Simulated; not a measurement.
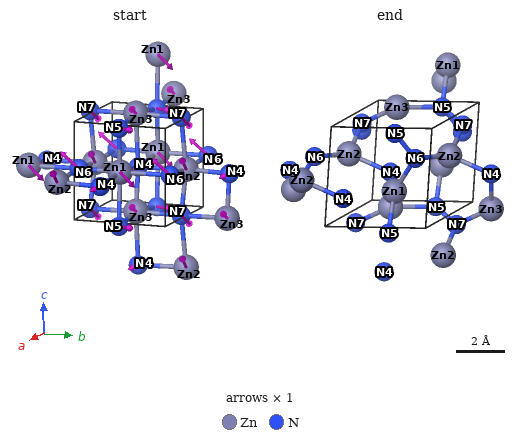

The structure of crystalline Zn3N4 (a generated structure, set up in P1) (coarse preliminary run) before (left) and after (right) a relaxation, at one scale. The purple arrows give the displacements (the part carried along by the change of the cell is left out), at their true length.

Style: ball-and-stick. Shown: the cell of the calculation, reduced to other axes, slightly off an axis. Lengths and directions refer to the drawn axes.

Computed with an electronic-structure code, DFT PBE, scalar-relativistic, plane waves, PAW. Set-up: plane-wave cutoff 420 eV; k-point mesh 6 × 6 × 6; occupations gaussian; smearing width 0.2 eV; no spin polarisation; cell and atoms relaxed; force threshold 0.025 eV/Å; at most 60 steps.

**Summarise the run.**

The run was cut off at its time limit before the relaxation converged, so the last structure is only a point on the way. The energy falls by 712 meV per atom in 16 accepted moves (17 points after the start). Largest force component: 2 eV/Å at the start, 0.7 eV/Å at the end. Pressure: 5.51 GPa at the start and 1.97 GPa at the end. The line search rejected the trial step at point 12 of the run, counted from 0. N7 moves most relative to the cell: 1.17 Å along [−3 0 −2]. By element the largest moves are N 1.17 Å, Zn 1.04 Å. The volume changes by +22.8 %, with a 4.179 → 4.721 Å (+13.0 %), b 4.181 → 4.545 Å (+8.7 %), c 4.250 → 4.305 Å (+1.3 %), α 89.1° → 83.7°, β 89.9° → 95.1°, γ 89.9° → 95.0°. Among the contacts that change: Zn1–N6 1.903 → 3.710 Å, Zn3–N5 2.075 → 3.843 Å, Zn2–N7 2.009 → 3.690 Å, N6–N7 3.065 → 1.425 Å. New near contacts form: N5–N6 (2.94 → 1.45 Å), N6–N7 (3.07 → 1.42 Å). Near contacts open: Zn1–N4 (2.25 → 3.31 Å), Zn1–N5 (1.95 → 2.92 Å), Zn1–N6 (1.90 → 3.71 Å), Zn2–N4 (2.13 → 2.96 Å). Among the angles between lasting bonds that change: N6–Zn2–N7 82.8° → 136.0°, N4–Zn1–N5 90.2° → 137.7°, N4–Zn2–N6 81.3° → 125.9°. The space group stays P1 (No. 1). Cost: 5.6 min on 1 thread of Intel(R) Xeon(R) 6975P-C (Granite Rapids) (shared host), peak memory 0.53 GiB.
